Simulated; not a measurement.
**Run report: CH7BrSn, molecular dynamics (part 1 of 3)**

The run: molecular dynamics of CH7BrSn. Method and program: UKS LDA/def2-SVP.

It belongs to a series of runs on one base structure; here: dynamics from the highest image of the converged band. Figures and captions count atoms from 1; the log counts them from 0 in places.

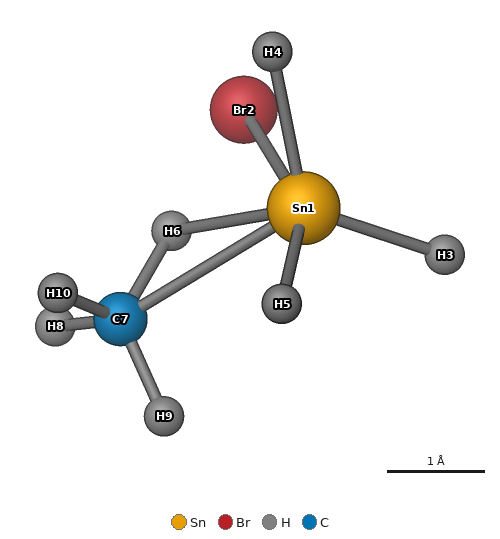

Figure 1. The input geometry (ball-and-stick view, seen at a tilt; atoms are numbered from 1 in the order of the input). Sticks mark near contacts. Bond lengths as drawn: Br–Sn 2.99 Å, C–H 1.11 to 1.33 Å, C–Sn 2.37 Å and H–Sn 1.71 to 2.15 Å.

## Results in brief

```tsv
quantity	value
outcome	finished
mean temperature over the second half	1450 K
trajectory	200 steps, 100 fs
ensemble	nve
temperature in the input	100.0 K
time step	0.5 fs
potential energy (last step)	−76901.5127 eV
mean-field energy (last step)	−76901.5127 eV
largest force (length of the vector) (last step)	2.193 eV/Å
hardware	4 threads of Arm Neoverse N1, 16 GiB of memory available, shared host
wall time	5.1 min (CPU time 19 min)
peak memory	0.18 GiB
```

## Remarks

So short a trajectory is not equilibrated.

## Input file
```yaml
crystal:
  periodic: [false, false, false]
  atoms:
    - { symbol: Sn, position_ang: [-0.471525, -1.119188, -0.239798] }
    - { symbol: Br, position_ang: [2.397715, -0.769869, 0.518685] }
    - { symbol: H, position_ang: [0.207673, -1.709908, -1.688531] }
    - { symbol: H, position_ang: [-0.512107, -2.03377, 1.199317] }
    - { symbol: H, position_ang: [-2.101108, -0.600617, -0.587489] }
    - { symbol: H, position_ang: [0.993887, 0.367429, 0.292331] }
    - { symbol: C, position_ang: [-0.042509, 1.180796, 0.1183] }
    - { symbol: H, position_ang: [0.761747, 1.902882, 0.399472] }
    - { symbol: H, position_ang: [-0.391009, 1.485969, -0.889667] }
    - { symbol: H, position_ang: [-0.842665, 1.296275, 0.877479] }
magnetization:
  spin_polarized: true
basis:
  gaussian: { orbitals: def2-SVP }
hamiltonian:
  xc: lda
md:
  timestep: 0.5
  n_steps: 200
  ensemble: nve
  temperature: 100.0
  initial_velocities: maxwell_boltzmann
  seed: 4632
```

Launch command:
```bash
dft run input.yaml --threads 4 --pin off --max-ram 5120MiB --backend cpu --events-out ev --progress --plain --runs-dir out
```

## Log
```
Engine: dft, aarch64-unknown-linux-gnu
Functional definition: SPW92
  exchange = slater_x
  correlation = pw_c
1200 factors; their error is unknown
mean field evaluation 1: about -76893.0333 eV, gradient 3.7e1 eV
mean field evaluation 2: about -76879.2283 eV, gradient 5.6e1 eV
mean field evaluation 4: about -76899.8010 eV, gradient 4.3e0 eV
mean field evaluation 8: about -76899.9078 eV, gradient 3.3e-1 eV
mean field evaluation 16: about -76899.8414 eV, gradient 1.4e-4 eV
mean field -76899.84141685 eV, -2826.0170474846 hartree, gradient 3.0e-5 eV, S^2 0.000000; 0 other end points of the search recorded, 0 dependent functions left out
the calculation of the forces begins
reference -76899.84145578 eV, -2826.0170489152 hartree; 35, 35 occupied and 72, 72 virtual orbitals, 1200 factors
md step     0: t =     0.00 fs  T =   100.0 K  F+E_penalty+E_count = -76899.84141685 eV  E_kin = 0.103408 eV  conserved = -76899.73800885 eV  (28 SCF iters)
these checks for a lower state are left out or cut short: starts, cluster_reference, orbital_swaps, neighbouring_geometries, increment
1200 factors; their error is unknown
mean field -76899.84023401 eV, -2826.0170040161 hartree, gradient 2.2e-5 eV, S^2 0.000000; 0 other end points of the search recorded, 0 dependent functions left out
the calculation of the forces begins
reference -76899.84027296 eV, -2826.0170054473 hartree; 35, 35 occupied and 72, 72 virtual orbitals, 1200 factors
md step     1: t =     0.50 fs  T =    98.9 K  F+E_penalty+E_count = -76899.84023401 eV  E_kin = 0.102240 eV  conserved = -76899.73799435 eV  (30 SCF iters)
[... from here on the SCF iterations and repeated set-up lines of each step are left out, up to the last step ...]
md step     2: t =     1.00 fs  T =    95.6 K  F+E_penalty+E_count = -76899.83680471 eV  E_kin = 0.098851 eV  conserved = -76899.73795373 eV  (30 SCF iters)
md step     3: t =     1.50 fs  T =    90.8 K  F+E_penalty+E_count = -76899.83176727 eV  E_kin = 0.093869 eV  conserved = -76899.73789824 eV  (30 SCF iters)
md step     4: t =     2.00 fs  T =    85.2 K  F+E_penalty+E_count = -76899.82599306 eV  E_kin = 0.088150 eV  conserved = -76899.73784302 eV  (30 SCF iters)
md step     5: t =     2.50 fs  T =    79.8 K  F+E_penalty+E_count = -76899.82035186 eV  E_kin = 0.082550 eV  conserved = -76899.73780200 eV  (30 SCF iters)
md step     6: t =     3.00 fs  T =    75.1 K  F+E_penalty+E_count = -76899.81549329 eV  E_kin = 0.077710 eV  conserved = -76899.73778363 eV  (30 SCF iters)
md step     7: t =     3.50 fs  T =    71.5 K  F+E_penalty+E_count = -76899.81171253 eV  E_kin = 0.073924 eV  conserved = -76899.73778860 eV  (30 SCF iters)
md step     8: t =     4.00 fs  T =    68.8 K  F+E_penalty+E_count = -76899.80893853 eV  E_kin = 0.071128 eV  conserved = -76899.73781042 eV  (30 SCF iters)
md step     9: t =     4.50 fs  T =    66.7 K  F+E_penalty+E_count = -76899.80683675 eV  E_kin = 0.068999 eV  conserved = -76899.73783786 eV  (30 SCF iters)
md step    10: t =     5.00 fs  T =    64.9 K  F+E_penalty+E_count = -76899.80498238 eV  E_kin = 0.067123 eV  conserved = -76899.73785961 eV  (30 SCF iters)
md step    11: t =     5.50 fs  T =    63.0 K  F+E_penalty+E_count = -76899.80303709 eV  E_kin = 0.065169 eV  conserved = -76899.73786802 eV  (30 SCF iters)
md step    12: t =     6.00 fs  T =    60.9 K  F+E_penalty+E_count = -76899.80087097 eV  E_kin = 0.063010 eV  conserved = -76899.73786089 eV  (30 SCF iters)
md step    13: t =     6.50 fs  T =    58.8 K  F+E_penalty+E_count = -76899.79859568 eV  E_kin = 0.060753 eV  conserved = -76899.73784226 eV  (30 SCF iters)
md step    14: t =     7.00 fs  T =    56.7 K  F+E_penalty+E_count = -76899.79650244 eV  E_kin = 0.058682 eV  conserved = -76899.73782048 eV  (30 SCF iters)
md step    15: t =     7.50 fs  T =    55.2 K  F+E_penalty+E_count = -76899.79493103 eV  E_kin = 0.057126 eV  conserved = -76899.73780549 eV  (30 SCF iters)
md step    16: t =     8.00 fs  T =    54.5 K  F+E_penalty+E_count = -76899.79411564 eV  E_kin = 0.056311 eV  conserved = -76899.73780486 eV  (30 SCF iters)
md step    17: t =     8.50 fs  T =    54.4 K  F+E_penalty+E_count = -76899.79406452 eV  E_kin = 0.056243 eV  conserved = -76899.73782138 eV  (30 SCF iters)
md step    18: t =     9.00 fs  T =    54.8 K  F+E_penalty+E_count = -76899.79451803 eV  E_kin = 0.056667 eV  conserved = -76899.73785129 eV  (30 SCF iters)
md step    19: t =     9.50 fs  T =    55.2 K  F+E_penalty+E_count = -76899.79500682 eV  E_kin = 0.057121 eV  conserved = -76899.73788556 eV  (30 SCF iters)
md step    20: t =    10.00 fs  T =    55.2 K  F+E_penalty+E_count = -76899.79499350 eV  E_kin = 0.057081 eV  conserved = -76899.73791271 eV  (30 SCF iters)
md step    21: t =    10.50 fs  T =    54.3 K  F+E_penalty+E_count = -76899.79405231 eV  E_kin = 0.056130 eV  conserved = -76899.73792272 eV  (30 SCF iters)
md step    22: t =    11.00 fs  T =    52.3 K  F+E_penalty+E_count = -76899.79202575 eV  E_kin = 0.054115 eV  conserved = -76899.73791056 eV  (30 SCF iters)
md step    23: t =    11.50 fs  T =    49.5 K  F+E_penalty+E_count = -76899.78910294 eV  E_kin = 0.051225 eV  conserved = -76899.73787821 eV  (24 SCF iters)
md step    24: t =    12.00 fs  T =    46.4 K  F+E_penalty+E_count = -76899.78578862 eV  E_kin = 0.047954 eV  conserved = -76899.73783446 eV  (24 SCF iters)
md step    25: t =    12.50 fs  T =    43.5 K  F+E_penalty+E_count = -76899.78276546 eV  E_kin = 0.044973 eV  conserved = -76899.73779256 eV  (24 SCF iters)
md step    26: t =    13.00 fs  T =    41.5 K  F+E_penalty+E_count = -76899.78068831 eV  E_kin = 0.042923 eV  conserved = -76899.73776570 eV  (23 SCF iters)
md step    27: t =    13.50 fs  T =    40.8 K  F+E_penalty+E_count = -76899.77997683 eV  E_kin = 0.042214 eV  conserved = -76899.73776294 eV  (24 SCF iters)
md step    28: t =    14.00 fs  T =    41.5 K  F+E_penalty+E_count = -76899.78067560 eV  E_kin = 0.042890 eV  conserved = -76899.73778564 eV  (23 SCF iters)
md step    29: t =    14.50 fs  T =    43.1 K  F+E_penalty+E_count = -76899.78243285 eV  E_kin = 0.044606 eV  conserved = -76899.73782710 eV  (24 SCF iters)
md step    30: t =    15.00 fs  T =    45.2 K  F+E_penalty+E_count = -76899.78460488 eV  E_kin = 0.046730 eV  conserved = -76899.73787467 eV  (24 SCF iters)
md step    31: t =    15.50 fs  T =    46.9 K  F+E_penalty+E_count = -76899.78645101 eV  E_kin = 0.048537 eV  conserved = -76899.73791432 eV  (30 SCF iters)
md step    32: t =    16.00 fs  T =    47.8 K  F+E_penalty+E_count = -76899.78735236 eV  E_kin = 0.049417 eV  conserved = -76899.73793495 eV  (30 SCF iters)
md step    33: t =    16.50 fs  T =    47.4 K  F+E_penalty+E_count = -76899.78698689 eV  E_kin = 0.049055 eV  conserved = -76899.73793148 eV  (30 SCF iters)
md step    34: t =    17.00 fs  T =    45.9 K  F+E_penalty+E_count = -76899.78541086 eV  E_kin = 0.047505 eV  conserved = -76899.73790564 eV  (30 SCF iters)
md step    35: t =    17.50 fs  T =    43.7 K  F+E_penalty+E_count = -76899.78302974 eV  E_kin = 0.045164 eV  conserved = -76899.73786535 eV  (30 SCF iters)
md step    36: t =    18.00 fs  T =    41.2 K  F+E_penalty+E_count = -76899.78047291 eV  E_kin = 0.042650 eV  conserved = -76899.73782262 eV  (30 SCF iters)
md step    37: t =    18.50 fs  T =    39.3 K  F+E_penalty+E_count = -76899.77841106 eV  E_kin = 0.040622 eV  conserved = -76899.73778874 eV  (30 SCF iters)
md step    38: t =    19.00 fs  T =    38.3 K  F+E_penalty+E_count = -76899.77737648 eV  E_kin = 0.039605 eV  conserved = -76899.73777180 eV  (31 SCF iters)
md step    39: t =    19.50 fs  T =    38.5 K  F+E_penalty+E_count = -76899.77763711 eV  E_kin = 0.039863 eV  conserved = -76899.73777391 eV  (24 SCF iters)
md step    40: t =    20.00 fs  T =    40.0 K  F+E_penalty+E_count = -76899.77916292 eV  E_kin = 0.041372 eV  conserved = -76899.73779104 eV  (24 SCF iters)
md step    41: t =    20.50 fs  T =    42.4 K  F+E_penalty+E_count = -76899.78168943 eV  E_kin = 0.043875 eV  conserved = -76899.73781458 eV  (29 SCF iters)
md step    42: t =    21.00 fs  T =    45.5 K  F+E_penalty+E_count = -76899.78485211 eV  E_kin = 0.047017 eV  conserved = -76899.73783464 eV  (24 SCF iters)
md step    43: t =    21.50 fs  T =    48.8 K  F+E_penalty+E_count = -76899.78834146 eV  E_kin = 0.050498 eV  conserved = -76899.73784335 eV  (24 SCF iters)
md step    44: t =    22.00 fs  T =    52.4 K  F+E_penalty+E_count = -76899.79202467 eV  E_kin = 0.054187 eV  conserved = -76899.73783800 eV  (24 SCF iters)
md step    45: t =    22.50 fs  T =    56.2 K  F+E_penalty+E_count = -76899.79598826 eV  E_kin = 0.058167 eV  conserved = -76899.73782173 eV  (25 SCF iters)
md step    46: t =    23.00 fs  T =    60.6 K  F+E_penalty+E_count = -76899.80048609 eV  E_kin = 0.062683 eV  conserved = -76899.73780315 eV  (25 SCF iters)
md step    47: t =    23.50 fs  T =    65.8 K  F+E_penalty+E_count = -76899.80580560 eV  E_kin = 0.068013 eV  conserved = -76899.73779296 eV  (30 SCF iters)
md step    48: t =    24.00 fs  T =    71.9 K  F+E_penalty+E_count = -76899.81210107 eV  E_kin = 0.074301 eV  conserved = -76899.73779997 eV  (30 SCF iters)
md step    49: t =    24.50 fs  T =    78.7 K  F+E_penalty+E_count = -76899.81925836 eV  E_kin = 0.081431 eV  conserved = -76899.73782709 eV  (30 SCF iters)
md step    50: t =    25.00 fs  T =    86.0 K  F+E_penalty+E_count = -76899.82685039 eV  E_kin = 0.088981 eV  conserved = -76899.73786965 eV  (30 SCF iters)
md step    51: t =    25.50 fs  T =    93.1 K  F+E_penalty+E_count = -76899.83421069 eV  E_kin = 0.096294 eV  conserved = -76899.73791661 eV  (30 SCF iters)
md step    52: t =    26.00 fs  T =    99.3 K  F+E_penalty+E_count = -76899.84060694 eV  E_kin = 0.102653 eV  conserved = -76899.73795412 eV  (30 SCF iters)
md step    53: t =    26.50 fs  T =   103.9 K  F+E_penalty+E_count = -76899.84545782 eV  E_kin = 0.107488 eV  conserved = -76899.73796987 eV  (30 SCF iters)
md step    54: t =    27.00 fs  T =   106.9 K  F+E_penalty+E_count = -76899.84852230 eV  E_kin = 0.110564 eV  conserved = -76899.73795802 eV  (30 SCF iters)
md step    55: t =    27.50 fs  T =   108.4 K  F+E_penalty+E_count = -76899.84999578 eV  E_kin = 0.112076 eV  conserved = -76899.73791978 eV  (30 SCF iters)
md step    56: t =    28.00 fs  T =   108.9 K  F+E_penalty+E_count = -76899.85048583 eV  E_kin = 0.112621 eV  conserved = -76899.73786436 eV  (30 SCF iters)
md step    57: t =    28.50 fs  T =   109.3 K  F+E_penalty+E_count = -76899.85086816 eV  E_kin = 0.113062 eV  conserved = -76899.73780602 eV  (30 SCF iters)
md step    58: t =    29.00 fs  T =   110.5 K  F+E_penalty+E_count = -76899.85206410 eV  E_kin = 0.114304 eV  conserved = -76899.73775969 eV  (30 SCF iters)
md step    59: t =    29.50 fs  T =   113.2 K  F+E_penalty+E_count = -76899.85480467 eV  E_kin = 0.117068 eV  conserved = -76899.73773691 eV  (30 SCF iters)
md step    60: t =    30.00 fs  T =   117.7 K  F+E_penalty+E_count = -76899.85944951 eV  E_kin = 0.121707 eV  conserved = -76899.73774226 eV  (30 SCF iters)
md step    61: t =    30.50 fs  T =   123.9 K  F+E_penalty+E_count = -76899.86591576 eV  E_kin = 0.128144 eV  conserved = -76899.73777197 eV  (30 SCF iters)
md step    62: t =    31.00 fs  T =   131.4 K  F+E_penalty+E_count = -76899.87373659 eV  E_kin = 0.135921 eV  conserved = -76899.73781558 eV  (29 SCF iters)
md step    63: t =    31.50 fs  T =   139.6 K  F+E_penalty+E_count = -76899.88222691 eV  E_kin = 0.144368 eV  conserved = -76899.73785887 eV  (30 SCF iters)
md step    64: t =    32.00 fs  T =   147.8 K  F+E_penalty+E_count = -76899.89070397 eV  E_kin = 0.152815 eV  conserved = -76899.73788923 eV  (30 SCF iters)
md step    65: t =    32.50 fs  T =   155.5 K  F+E_penalty+E_count = -76899.89868994 eV  E_kin = 0.160792 eV  conserved = -76899.73789842 eV  (30 SCF iters)
md step    66: t =    33.00 fs  T =   162.6 K  F+E_penalty+E_count = -76899.90603843 eV  E_kin = 0.168153 eV  conserved = -76899.73788570 eV  (29 SCF iters)
md step    67: t =    33.50 fs  T =   169.3 K  F+E_penalty+E_count = -76899.91294434 eV  E_kin = 0.175086 eV  conserved = -76899.73785806 eV  (29 SCF iters)
md step    68: t =    34.00 fs  T =   176.0 K  F+E_penalty+E_count = -76899.91983578 eV  E_kin = 0.182008 eV  conserved = -76899.73782736 eV  (29 SCF iters)
md step    69: t =    34.50 fs  T =   183.1 K  F+E_penalty+E_count = -76899.92718785 eV  E_kin = 0.189382 eV  conserved = -76899.73780615 eV  (29 SCF iters)
md step    70: t =    35.00 fs  T =   191.0 K  F+E_penalty+E_count = -76899.93532661 eV  E_kin = 0.197524 eV  conserved = -76899.73780296 eV  (29 SCF iters)
md step    71: t =    35.50 fs  T =   199.7 K  F+E_penalty+E_count = -76899.94429933 eV  E_kin = 0.206480 eV  conserved = -76899.73781884 eV  (29 SCF iters)
md step    72: t =    36.00 fs  T =   208.9 K  F+E_penalty+E_count = -76899.95386154 eV  E_kin = 0.216015 eV  conserved = -76899.73784621 eV  (29 SCF iters)
md step    73: t =    36.50 fs  T =   218.3 K  F+E_penalty+E_count = -76899.96358797 eV  E_kin = 0.225715 eV  conserved = -76899.73787317 eV  (30 SCF iters)
md step    74: t =    37.00 fs  T =   227.4 K  F+E_penalty+E_count = -76899.97305751 eV  E_kin = 0.235169 eV  conserved = -76899.73788822 eV  (30 SCF iters)
md step    75: t =    37.50 fs  T =   236.1 K  F+E_penalty+E_count = -76899.98203900 eV  E_kin = 0.244155 eV  conserved = -76899.73788353 eV  (29 SCF iters)
md step    76: t =    38.00 fs  T =   244.4 K  F+E_penalty+E_count = -76899.99061061 eV  E_kin = 0.252752 eV  conserved = -76899.73785895 eV  (29 SCF iters)
md step    77: t =    38.50 fs  T =   252.7 K  F+E_penalty+E_count = -76899.99916590 eV  E_kin = 0.261345 eV  conserved = -76899.73782126 eV  (29 SCF iters)
md step    78: t =    39.00 fs  T =   261.6 K  F+E_penalty+E_count = -76900.00830754 eV  E_kin = 0.270525 eV  conserved = -76899.73778213 eV  (30 SCF iters)
md step    79: t =    39.50 fs  T =   271.7 K  F+E_penalty+E_count = -76900.01866293 eV  E_kin = 0.280909 eV  conserved = -76899.73775434 eV  (29 SCF iters)
md step    80: t =    40.00 fs  T =   283.3 K  F+E_penalty+E_count = -76900.03068291 eV  E_kin = 0.292935 eV  conserved = -76899.73774753 eV  (29 SCF iters)
md step    81: t =    40.50 fs  T =   296.6 K  F+E_penalty+E_count = -76900.04449028 eV  E_kin = 0.306725 eV  conserved = -76899.73776487 eV  (29 SCF iters)
md step    82: t =    41.00 fs  T =   311.4 K  F+E_penalty+E_count = -76900.05982897 eV  E_kin = 0.322027 eV  conserved = -76899.73780183 eV  (28 SCF iters)
md step    83: t =    41.50 fs  T =   327.1 K  F+E_penalty+E_count = -76900.07613143 eV  E_kin = 0.338283 eV  conserved = -76899.73784823 eV  (30 SCF iters)
md step    84: t =    42.00 fs  T =   343.1 K  F+E_penalty+E_count = -76900.09267950 eV  E_kin = 0.354788 eV  conserved = -76899.73789112 eV  (29 SCF iters)
md step    85: t =    42.50 fs  T =   358.7 K  F+E_penalty+E_count = -76900.10880829 eV  E_kin = 0.370889 eV  conserved = -76899.73791892 eV  (30 SCF iters)
```
